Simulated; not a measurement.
**BeC2: a trial structure relaxed**

Aim: relax BeC2 from this start, anatase type (I4_1/amd, No. 141), and see where it ends.

Method: DFT PBE, scalar-relativistic, plane waves, PAW.

2 further runs of the same task are left out: 2 set aside as unsound or not needed.

## 1. Starting point

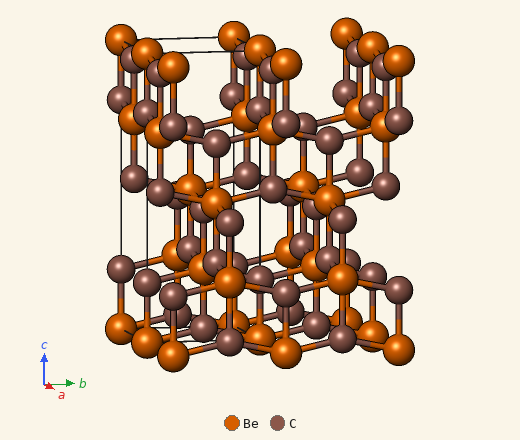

Start, viewed slightly off an axis; beryllium orange, carbon brown. 2×2×1 cells are drawn. Atoms on the faces are drawn again on the opposite ones. The cell drawn here is the conventional one.

Structure file:

```cif
data_structure
_symmetry_space_group_name_H-M 'I4_1/amd:1'
_symmetry_Int_Tables_number 141
_cell_length_a 3.3554
_cell_length_b 3.3554
_cell_length_c 8.4342
_cell_angle_alpha 90.000
_cell_angle_beta 90.000
_cell_angle_gamma 90.000
_cell_volume 94.96
loop_
_atom_site_label
_atom_site_type_symbol
_atom_site_symmetry_multiplicity
_atom_site_Wyckoff_symbol
_atom_site_fract_x
_atom_site_fract_y
_atom_site_fract_z
_atom_site_occupancy
Be1 Be 4 a 0.00000 0.00000 0.00000 1
C1 C 8 e 0.00000 0.00000 0.20660 1
```

This is candidate A: anatase type (I4_1/amd, No. 141).

## 2. Quick check of gap, pressure and forces (candidate A)

input.yaml reads:

```yaml
crystal:
  lattice:
    - [-1.6777078355, 1.6777078355, 4.2170970533]
    - [1.6777078355, -1.6777078355, 4.2170970533]
    - [1.6777078355, 1.6777078355, -4.2170970533]
  atoms:
    - { symbol: Be, position: [0.0, 0.0, 0.0] }
    - { symbol: Be, position: [0.75, 0.25, 0.5] }
    - { symbol: C, position: [0.2066, 0.2066, 0.0] }
    - { symbol: C, position: [0.9566, 0.4566, 0.5] }
    - { symbol: C, position: [0.5434, 0.0434, 0.5] }
    - { symbol: C, position: [0.7934, 0.7934, 0.0] }
basis:
  ecutwfc: 420
kpoints:
  mp_grid: { grid: [8, 8, 8] }
hamiltonian:
  xc: pbe
scf:
  occupations: { method: gaussian, width: 0.1 }
  lower_state_search: "off"
output:
  forces: true
  stress: true
  eigenvalues: true
```

The run is started by

```console
$ dft run input.yaml --threads 1 --pin off --max-ram 2560MiB --backend cpu --events-out ev --progress --plain --runs-dir out
```

Standard output, shortened:

```text
[...]
SCF converged after 7 iterations
Free energy (F): -1173.572938 eV
[...]
E sigma→0 (E₀):  -1173.564266 eV
Entropy (-TS):   -0.017346 eV (-2.891 meV/atom)
Fermi energy:    7.485314 eV
[...]
--- Forces (eV/Å), atoms counted from 1 ---
  atom   1  Be    -0.00000000     0.00000000     0.00000000
  atom   2  Be    -0.00000000     0.00000000     0.00000000
  atom   3  C     -0.00000000    -0.00000000     0.85530334
  atom   4  C      0.00000000     0.00000000     0.85530334
  atom   5  C      0.00000000     0.00000000    -0.85530334
  atom   6  C      0.00000000     0.00000000    -0.85530334
[...]
--- Stress (GPa, compression-positive) ---
       12.900262       0.000000       0.000000
        0.000000      12.900262       0.000000
       -0.000000      -0.000000      44.158251
  P = ⅓ Tr σ = 23.3196 GPa (233.196 kbar)
--- Band table (eV; the first three rows and the last of 59) ---
  k-point 0: bands = ["-8.2967", "-3.7947", "-1.7071", "1.5256", "1.8273", "1.8273", "3.4394", "3.4394", "4.5912", "6.5962", "7.0760", "9.8785", "9.8785", "10.2599", "10.8421", "10.8421"]
[...]
```

Wall time 2.9 s (1 thread of Intel Xeon 6975P-C (Granite Rapids), shared host); peak memory 0.34 GiB.

Read-out: pressure 23.3 GPa, largest force 0.86 eV/Å, gap on this mesh none (metal). With stress or forces this large, a rough relaxation on a coarse mesh goes ahead of the careful one.

## 3. A loose first relaxation (candidate A)

Edit input.yaml of step 2 so:

```diff
@@ -25 +25,6 @@
   eigenvalues: true
+relax:
+  adjacent_minimum: "off"
+  f_tol: 0.04
+  max_steps: 70
+  cell: { stress_tol: 0.4 }
```

The run is started by

```console
$ dft run input.yaml --threads 1 --pin off --max-ram 2560MiB --backend cpu --events-out ev --progress --plain --runs-dir out
```

Standard output:

```text
Warning: RAYON_NUM_THREADS=1 ignored (pool sized by the plan → 1); use --threads N
basis.fft_grid_basis auto: the FFT boxes are laid along the combinations [[1, 0, 1], [0, 1, 1], [0, 0, 1]] of the cell's own vectors, 3.355, 3.355 and 4.839 Å long. The dense box has 24×24×36 points. Along the cell's own vectors, as sized, it would have 36×36×36, 2.25 times as many. Of the 16 symmetry operations that the crystal satisfies within crystal.symmetry.tolerance (time reversal apart; of a slab, those that keep its plane) the dense box along the cell's own vectors carries 16, and the one as laid loses 12 of those. basis.fft_grid_basis: typed keeps the cell's own vectors: state it where this run's energies or levels are differenced outside the engine with another run's, or held beside a run that keeps those vectors.
Engine: dft, x86_64-unknown-linux-gnu
Pseudopotentials: kind: paw
Pseudopotential: Be, paw, valence charge 2, recommended cutoff 420 eV (normal), Be.paw
Pseudopotential: C, paw, valence charge 4, recommended cutoff 420 eV (normal), C.paw
Functional definition: PBE
  parameter kappa = 0.804
  parameter beta = 0.06672455060314922
  exchange = pbe_x(kappa = kappa, mu = beta*pi^2/3)
  correlation = pbe_c(beta = beta)
Crystal: 6 atoms, lattice volume = 47.480 Å³
Basis set: ecut = 420 eV, 907 PW (Γ), FFT grids on a1+a3, a2+a3, a3, exchange–correlation on 48×48×72 points (8 copies of the dense FFT grid, shifted against one another)
Bands: 16, of which v1, the nominal top of the filled ones, is band 10 counted from 1 (9 counted from 0)
Symmetry: 16 space group operations
Space group: I41/amd (ITA 141), of the structure as read, at distance tolerance 3.6e-5 Å
k-points: 59 of 512
Non-local potential: Be, projectors of the file, l = 0: 2, l = 1: 2, l = 2: 1
Non-local potential: C, projectors of the file, l = 0: 2, l = 1: 2, l = 2: 1
PAW form: soft (Blöchl's): semilocal exchange-correlation on the pseudo side does not see the compensation charge
PAW one-centre angular grid: Be, 110 points (default); XC on 64 Gauss nodes
PAW one-centre angular grid: C, 110 points (default); XC on 64 Gauss nodes
Initial density: superposition of atomic densities (neutral atoms: chi_scale 0, normalization atom), corrected by the library's trained network
Initial wavefunctions: pseudopotential atomic-orbital guess
Functional: x = pbe(κ = 0.804, μ = 0.2195149727645171), c = pbe(β = 0.06672455060314922)
SCF iter   1: F=—  HF=-1173.576721 eV  |F-HF|=—  |Δ(HF+E_count)|=         —  Δρ=7.38e-3  dr2=1.91e-2  ethr=1.77e-3  ⟨swp⟩=6.6  Hψ=5830  notcnv=0
preconditioner: auto → Kerker (q_TF=auto, 2.362 Å⁻¹)  [metal: Δε(μ)=0.006 eV  Ē_g=8.618 eV  σ=0.100 eV  W_gap=0.03  n_scr=10 (ndim 8)  ℏωp=24.1 eV  f_vac=0.000  D(μ)=3.45/eV (n_scr^D=32)]
SCF iter   2: F=—  HF=-1173.574713 eV  |F-HF|=—  |Δ(HF+E_count)|=   2.01e-3  Δρ=4.34e-3  dr2=7.65e-3  ethr=9.55e-5  ⟨swp⟩=1.0  Hψ=1416  notcnv=0
SCF iter   3: F=—  HF=-1173.573105 eV  |F-HF|=—  |Δ(HF+E_count)|=   1.61e-3  Δρ=1.18e-3  dr2=3.27e-4  ethr=3.82e-5  ⟨swp⟩=2.0  Hψ=1452  notcnv=0
SCF iter   4: F=—  HF=-1173.573055 eV  |F-HF|=—  |Δ(HF+E_count)|=   5.03e-5  Δρ=1.66e-4  dr2=2.27e-5  ethr=1.63e-6  ⟨swp⟩=2.1  Hψ=1399  notcnv=0
SCF iter   5: F=—  HF=-1173.572941 eV  |F-HF|=—  |Δ(HF+E_count)|=   1.14e-4  Δρ=9.66e-5  dr2=6.86e-6  ethr=1.14e-7  ⟨swp⟩=1.0  Hψ=884  notcnv=0
SCF iter   6: F=—  HF=-1173.572939 eV  |F-HF|=—  |Δ(HF+E_count)|=   1.95e-6  Δρ=3.15e-5  dr2=6.08e-7  ethr=3.43e-8  ⟨swp⟩=2.1  Hψ=1477  notcnv=0
SCF iter   7: F=-1173.572938 eV  HF=-1173.572938 eV  |F-HF|=1.27e-9  |Δ(HF+E_count)|=   1.79e-7  Δρ=2.31e-6  dr2=2.89e-9  ethr=5.00e-10  ⟨swp⟩=7.0  Hψ=3821  notcnv=0
SCF 1 converged in 7 iterations: F = -1173.572938 eV  dr2 = 2.89e-9
relax step   1: F+E_penalty+E_count = -1173.57293839 eV  Δ(F+E_penalty+E_count) = +0.000e0 eV  max|allowed force component| = 8.553e-1 eV/Å  Δτ_max = 0.0000 Å  P = +23.320 GPa  Ω = 47.480 Å³  (7 SCF iters, dr2 threshold 1.00e-7 eV, accepted)
[... from here on, the SCF cycles and remarks between the steps are left out ...]
relax step   2: F+E_penalty+E_count = -1174.06611469 eV  Δ(F+E_penalty+E_count) = -4.932e-1 eV  max|allowed force component| = 4.220e-1 eV/Å  Δτ_max = 0.0222 Å  P = +12.193 GPa  Ω = 50.517 Å³  energy of the carried Pulay correction = -6.569e-3 eV  (6 SCF iters, dr2 threshold 6.00e-7 eV, accepted)
relax step   3: F+E_penalty+E_count = -1174.36023450 eV  Δ(F+E_penalty+E_count) = -2.941e-1 eV  max|allowed force component| = 1.085e-1 eV/Å  Δτ_max = 0.0169 Å  P = +4.762 GPa  Ω = 52.916 Å³  energy of the carried Pulay correction = -1.148e-2 eV  (6 SCF iters, dr2 threshold 6.00e-7 eV, accepted)
relax step   4: F+E_penalty+E_count = -1174.57654007 eV  Δ(F+E_penalty+E_count) = -2.163e-1 eV  max|allowed force component| = 1.324e-1 eV/Å  Δτ_max = 0.0432 Å  P = +2.442 GPa  Ω = 53.600 Å³  energy of the carried Pulay correction = -1.284e-2 eV  (6 SCF iters, dr2 threshold 6.00e-7 eV, accepted)
relax step   5: F+E_penalty+E_count = -1174.83677532 eV  Δ(F+E_penalty+E_count) = -2.602e-1 eV  max|allowed force component| = 6.766e-1 eV/Å  Δτ_max = 0.0517 Å  P = -0.297 GPa  Ω = 53.923 Å³  energy of the carried Pulay correction = -1.347e-2 eV  (6 SCF iters, dr2 threshold 6.00e-7 eV, accepted)
relax step   6: F+E_penalty+E_count = -1175.51363420 eV  Δ(F+E_penalty+E_count) = -6.769e-1 eV  max|allowed force component| = 1.863e0 eV/Å  Δτ_max = 0.0716 Å  P = -5.711 GPa  Ω = 53.573 Å³  energy of the carried Pulay correction = -1.278e-2 eV  (6 SCF iters, dr2 threshold 6.00e-7 eV, accepted)
relax step   7: F+E_penalty+E_count = -1177.55560839 eV  Δ(F+E_penalty+E_count) = -2.042e0 eV  max|allowed force component| = 2.735e0 eV/Å  Δτ_max = 0.0985 Å  P = -16.312 GPa  Ω = 52.120 Å³  energy of the carried Pulay correction = -9.876e-3 eV  (6 SCF iters, dr2 threshold 6.00e-7 eV, accepted)
relax step   8: F+E_penalty+E_count = -1180.32877866 eV  Δ(F+E_penalty+E_count) = -2.773e0 eV  max|allowed force component| = 1.440e0 eV/Å  Δτ_max = 0.0999 Å  P = -23.534 GPa  Ω = 49.234 Å³  energy of the carried Pulay correction = -3.845e-3 eV  (6 SCF iters, dr2 threshold 6.00e-7 eV, accepted)
relax step   9: F+E_penalty+E_count = -1182.22559693 eV  Δ(F+E_penalty+E_count) = -1.897e0 eV  max|allowed force component| = 5.007e-1 eV/Å  Δτ_max = 0.0615 Å  P = -12.466 GPa  Ω = 44.648 Å³  energy of the carried Pulay correction = +6.516e-3 eV  (6 SCF iters, dr2 threshold 6.00e-7 eV, accepted)
relax step  10: F+E_penalty+E_count = -1183.03362601 eV  Δ(F+E_penalty+E_count) = -8.080e-1 eV  max|allowed force component| = 1.542e0 eV/Å  Δτ_max = 0.0140 Å  P = +12.880 GPa  Ω = 40.323 Å³  energy of the carried Pulay correction = +1.728e-2 eV  (6 SCF iters, dr2 threshold 6.00e-7 eV, accepted)
relax step  11: F+E_penalty+E_count = -1183.35941244 eV  Δ(F+E_penalty+E_count) = -3.258e-1 eV  max|allowed force component| = 3.385e-1 eV/Å  Δτ_max = 0.0227 Å  P = +5.057 GPa  Ω = 40.816 Å³  energy of the carried Pulay correction = +1.600e-2 eV  (6 SCF iters, dr2 threshold 6.00e-7 eV, accepted)
relax step  12: F+E_penalty+E_count = -1183.33727341 eV  Δ(F+E_penalty+E_count) = +2.214e-2 eV  max|allowed force component| = 7.538e-1 eV/Å  Δτ_max = 0.0210 Å  P = -6.046 GPa  Ω = 42.646 Å³  energy of the carried Pulay correction = +1.137e-2 eV  (6 SCF iters, dr2 threshold 6.00e-7 eV, rejected (line search))
relax step  13: F+E_penalty+E_count = -1183.39586153 eV  Δ(F+E_penalty+E_count) = -3.645e-2 eV  max|allowed force component| = 2.032e-2 eV/Å  Δτ_max = 0.0055 Å  P = +0.905 GPa  Ω = 41.391 Å³  energy of the carried Pulay correction = +1.452e-2 eV  (6 SCF iters, accepted)
relax step  14: F+E_penalty+E_count = -1183.39698518 eV  Δ(F+E_penalty+E_count) = -1.124e-3 eV  max|allowed force component| = 1.921e-2 eV/Å  Δτ_max = 0.0003 Å  P = -0.326 GPa  Ω = 41.548 Å³  energy of the carried Pulay correction = +1.412e-2 eV  (6 SCF iters, dr2 threshold 6.00e-7 eV, accepted)
relax step  15: F+E_penalty+E_count = -1183.39721667 eV  Δ(F+E_penalty+E_count) = -2.315e-4 eV  max|allowed force component| = 8.131e-4 eV/Å  Δτ_max = 0.0006 Å  P = +0.018 GPa  Ω = 41.490 Å³  energy of the carried Pulay correction = +1.427e-2 eV  (6 SCF iters, dr2 threshold 4.21e-7 eV, accepted)
relax step  16: F+E_penalty+E_count = -1184.18983649 eV  Δ(F+E_penalty+E_count) = -7.926e-1 eV  max|allowed force component| = 2.565e-1 eV/Å  Δτ_max = 0.0000 Å  P = +10.068 GPa  Ω = 41.490 Å³  stress off target by 3.05e1 GPa  SCF on the basis re-selected at this cell (its energy is not comparable with the rows above)  (6 SCF iters)
relax step  17: F+E_penalty+E_count = -1184.31606426 eV  Δ(F+E_penalty+E_count) = -1.262e-1 eV  max|allowed force component| = 1.029e0 eV/Å  Δτ_max = 0.0132 Å  P = +11.250 GPa  Ω = 41.277 Å³  energy of the carried Pulay correction = +2.179e-4 eV  (6 SCF iters, dr2 threshold 6.00e-7 eV, accepted)
relax step  18: F+E_penalty+E_count = -1184.44075194 eV  Δ(F+E_penalty+E_count) = -1.247e-1 eV  max|allowed force component| = 4.379e-1 eV/Å  Δτ_max = 0.0217 Å  P = +5.729 GPa  Ω = 42.688 Å³  energy of the carried Pulay correction = -4.629e-3 eV  (6 SCF iters, dr2 threshold 6.00e-7 eV, accepted)
relax step  19: F+E_penalty+E_count = -1184.45878465 eV  Δ(F+E_penalty+E_count) = -1.803e-2 eV  max|allowed force component| = 7.287e-2 eV/Å  Δτ_max = 0.0032 Å  P = +0.639 GPa  Ω = 43.467 Å³  energy of the carried Pulay correction = -7.087e-3 eV  (6 SCF iters, dr2 threshold 6.00e-7 eV, accepted)
relax step  20: F+E_penalty+E_count = -1184.45876516 eV  Δ(F+E_penalty+E_count) = +1.950e-5 eV  max|allowed force component| = 1.678e-2 eV/Å  Δτ_max = 0.0009 Å  P = -0.149 GPa  Ω = 43.590 Å³  energy of the carried Pulay correction = -7.479e-3 eV  (6 SCF iters, dr2 threshold 6.00e-7 eV, accepted)
relax step  21: F+E_penalty+E_count = -1184.47368856 eV  Δ(F+E_penalty+E_count) = -1.492e-2 eV  max|allowed force component| = 1.747e-2 eV/Å  Δτ_max = 0.0000 Å  P = +0.242 GPa  Ω = 43.590 Å³  stress off target by 7.94e-1 GPa  SCF on the basis re-selected at this cell (its energy is not comparable with the rows above)  (6 SCF iters)
relax step  22: F+E_penalty+E_count = -1184.47380249 eV  Δ(F+E_penalty+E_count) = -1.139e-4 eV  max|allowed force component| = 1.051e-2 eV/Å  Δτ_max = 0.0003 Å  P = +0.046 GPa  Ω = 43.647 Å³  energy of the carried Pulay correction = -1.788e-4 eV  (6 SCF iters, dr2 threshold 6.00e-7 eV, accepted)
relax step  23: F+E_penalty+E_count = -1184.47401105 eV  Δ(F+E_penalty+E_count) = -2.086e-4 eV  max|allowed force component| = 1.055e-2 eV/Å  Δτ_max = 0.0000 Å  P = +0.047 GPa  Ω = 43.647 Å³  stress off target by 1.84e-1 GPa  SCF on the basis re-selected at this cell (its energy is not comparable with the rows above)  (7 SCF iters)
basis re-selected at this cell: Δ(F+E_penalty+E_count) = -2.086e-4 eV, ΔP = +0.001 GPa vs the last step (what re-selecting the basis moved, of the pressure what is left beyond the Pulay correction that the steps carried, after the strain that the cell walked since its last selection, with what the two solves' SCF thresholds leave and, on support functions, any second-order correction that the steps lacked; it is no measure of the basis error at this ecutwfc). This SCF's stress stands 1.84e-1 GPa from its target on what of the cell is left free (relax.cell.stress_tol is 4.00e-1 GPa) and its largest allowed force component is 1.06e-2 eV/Å (relax.f_tol is 4.00e-2 eV/Å): within both
SCF converged after 7 iterations
Free energy (F): -1184.474011 eV
Harris-Foulkes:  -1184.474011 eV  (|F-HF|=2.27e-13)
Internal energy: -1184.468093 eV  (E = F + TS)
E sigma→0 (E₀):  -1184.471052 eV
Entropy (-TS):   -0.005918 eV (-0.986 meV/atom)
Fermi energy:    9.161655 eV
--- Per-component energies (eV) ---
  E_band       = 27.836422
  E_kinetic    = 402.365732
  E_local      = -425.546339  (includes V_loc(G=0)·N_el)
  E_nonlocal   = 116.523047
  E_hartree    = 121.266337
  E_xc         = -231.299043
  E_vxc        = -279.315494  (∫ρ·V_xc dr)
  E_paw        = -515.402278  (= ΣΔE_a)
  E_vpaw       = -28.723225  (= ΣTr[D̂ρ^β])
  E_aug_tail   = 0.000028  (compensation charges beyond the density's cutoff)
  E_ewald      = -652.375576
  E_smearing   = -0.005918  (= −TS)
  E_closure    = 0.000000  (closes the sum)
  Σ components = -1184.474011   (vs F -1184.474011, Δ=0.00e0)
--- Forces (eV/Å), atoms counted from 1 ---
  atom   1  Be     0.00000000     0.00000000     0.00000000
  atom   2  Be    -0.00000000     0.00000000     0.00000000
  atom   3  C     -0.00000000     0.00000000    -0.01055032
  atom   4  C     -0.00000000     0.00000000    -0.01055032
  atom   5  C     -0.00000000     0.00000000     0.01055032
  atom   6  C      0.00000000     0.00000000     0.01055032
  max |Σ_I F_I| component: 3.82e-17 eV/Å
--- Stress (GPa, compression-positive) ---
       -0.021230       0.000000       0.000000
        0.000000      -0.021230       0.000000
        0.000000       0.000000       0.183549
  P = ⅓ Tr σ = 0.0470 GPa (0.470 kbar)
--- Band table (eV; the first three rows and the last of 59) ---
  k-point 0: bands = ["-9.2992", "-8.8296", "-1.7529", "1.4434", "3.2597", "3.2597", "5.2273", "7.4705", "7.4705", "10.8892", "14.2634", "14.7254", "16.4143", "16.4143", "16.6591", "16.6591"]
  k-point 1: bands = ["-8.8202", "-8.3763", "-1.2475", "1.6357", "2.2141", "2.3564", "4.9603", "6.5061", "7.1607", "9.9526", "14.7097", "14.7952", "15.6958", "15.8389", "16.2174", "16.8843"]
  k-point 2: bands = ["-7.4561", "-7.1047", "0.0410", "0.0686", "0.3878", "2.8459", "4.0585", "5.0215", "7.1973", "7.9291", "12.2904", "12.6019", "14.6844", "15.0291", "16.3632", "16.9492"]
  k-point 58: bands = ["-9.0809", "-9.0809", "-0.5231", "-0.5231", "3.2546", "3.2546", "7.5091", "7.5091", "8.1819", "8.1819", "14.4843", "14.4843", "15.2339", "15.2339", "18.4222", "18.4222"]
--- Relaxed structure (20 steps of the walk, 19 accepted, 3 SCFs on fresh bases) ---
  F+E_penalty+E_count = -1184.47401105 eV   max|allowed force component| = 1.055e-2 eV/Å   (the final SCF, on the basis selected at the relaxed cell)
  cell:  # Å, volume = 43.6467 Å³
    - [-1.2767218776508469, 1.2767218776508469, 6.694199822105795]
    - [1.2767218776508469, -1.2767218776508469, 6.694199822105795]
    - [1.2767218776508469, 1.2767218776508469, -6.694199822105795]
  atoms:
    - { symbol: Be, position: [6.855914760207453e-20, 6.85591476020747e-20, 7.823046409310949e-35] }
    - { symbol: Be, position: [0.75, 0.24999999999999994, 0.49999999999999994] }
    - { symbol: C, position: [0.15126022841176276, 0.15126022841176276, -5.061751922756755e-34] }
    - { symbol: C, position: [0.9012602284117628, 0.4012602284117628, 0.5] }
    - { symbol: C, position: [0.5987397715882371, 0.09873977158823723, 0.5] }
    - { symbol: C, position: [0.8487397715882371, 0.8487397715882371, 9.429824664569415e-34] }
```

It took 62 s on 1 thread of Intel Xeon 6975P-C (Granite Rapids), shared host; peak memory 0.36 GiB.

The steps of the relaxation:

```
step  energy from step 1 (eV/cell)  largest force component (eV/Å)  pressure (GPa)  volume (Å³)
   1                        0.0000                          0.8553           23.32        47.48
   2                       -0.4932                          0.4220           12.19        50.52
   3                       -0.7873                          0.1085            4.76        52.92
   4                       -1.0036                          0.1324            2.44        53.60
   5                       -1.2638                          0.6766           -0.30        53.92
   6                       -1.9407                          1.8634           -5.71        53.57
   7                       -3.9827                          2.7350          -16.31        52.12
   8                       -6.7558                          1.4401          -23.53        49.23
   9                       -8.6527                          0.5007          -12.47        44.65
  10                       -9.4607                          1.5416           12.88        40.32
  11                       -9.7865                          0.3385            5.06        40.82
  12                       -9.7643                          0.7538           -6.05        42.65
  13                       -9.8229                          0.0203            0.90        41.39
  14                       -9.8240                          0.0192           -0.33        41.55
  15                       -9.8243                          0.0008            0.02        41.49
  16                      -10.6169                          0.2565           10.07        41.49
  17                      -10.7431                          1.0289           11.25        41.28
  18                      -10.8678                          0.4379            5.73        42.69
  19                      -10.8858                          0.0729            0.64        43.47
  20                      -10.8858                          0.0168           -0.15        43.59
  21                      -10.9008                          0.0175            0.24        43.59
  22                      -10.9009                          0.0105            0.05        43.65
  23                      -10.9011                          0.0106            0.05        43.65
```

Step 1 is the start. Steps 16, 21, 23 each repeat the geometry before them on a plane-wave basis chosen anew, so the energy can jump there without any move. Step 12 was tried and not accepted.

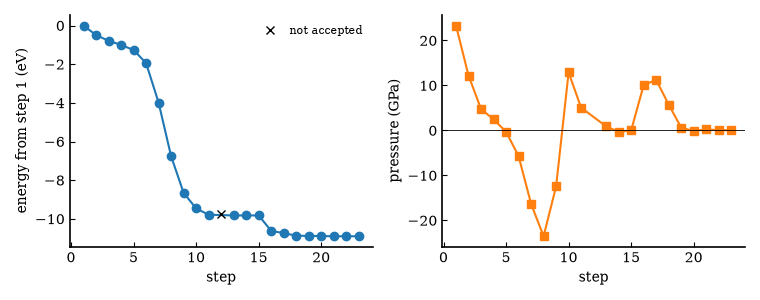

Energy and pressure along the relaxation.

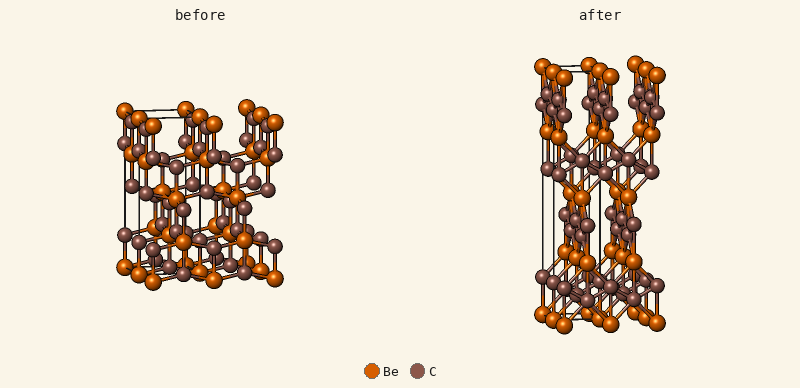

Before and after, at one scale.

Lengths and angles in the start's conventional setting:

|  | before | after | change |
| --- | --- | --- | --- |
| a (Å) | 3.355 | 2.553 | -23.9 % |
| b (Å) | 3.355 | 2.553 | -23.9 % |
| c (Å) | 8.434 | 13.388 | +58.7 % |
| volume (Å³/atom) | 7.91 | 7.27 | -8.1 % |
| shortest distance (Å) | 1.717 | 1.458 | -15.1 % |
| space group (0.01 Å) | I4_1/amd | I4_1/amd | same |

The run keeps the 16 symmetry operations of the start, so it could not have lowered the symmetry.

(Part 1 of 3 ends here.)
